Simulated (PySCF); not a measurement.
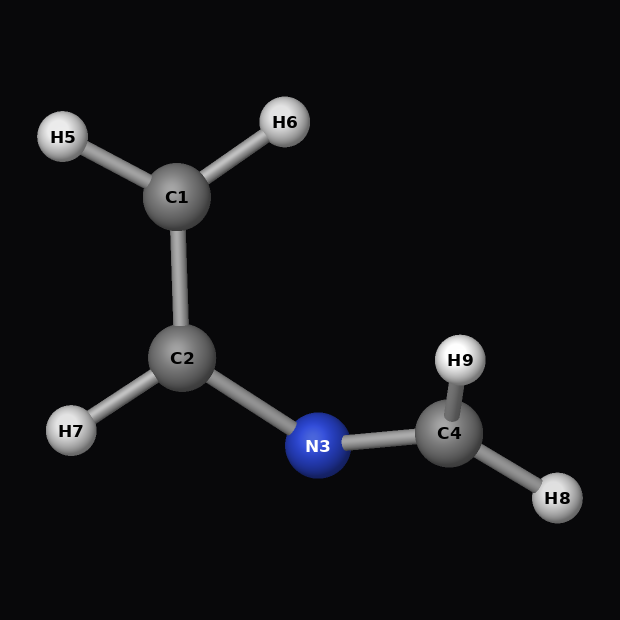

Atoms carry their numbers in the input. The computed structure is the end point of a PBE0-D3(BJ)/def2-SVP optimisation. No frequency run is at hand to confirm it as a minimum.

Give these bond angles: C2–C1–H5, C2–C1–H6, C1–C2–N3, C1–C2–H7, N3–C2–H7, C2–N3–C4, N3–C4–H8, N3–C4–H9.

```tsv
angle	degrees
C2–C1–H5	120.6
C2–C1–H6	121.3
C1–C2–N3	125.4
C1–C2–H7	120.5
N3–C2–H7	113.9
C2–N3–C4	120.6
N3–C4–H8	119.5
N3–C4–H9	122.9
```

Cost: the PBE0-D3(BJ)/def2-SVP geometry optimisation behind this (9 atoms in its input) took 14 s of wall time on one thread of Arm Neoverse V1, with a peak memory of 0.35 GiB. The host was shared with other jobs.
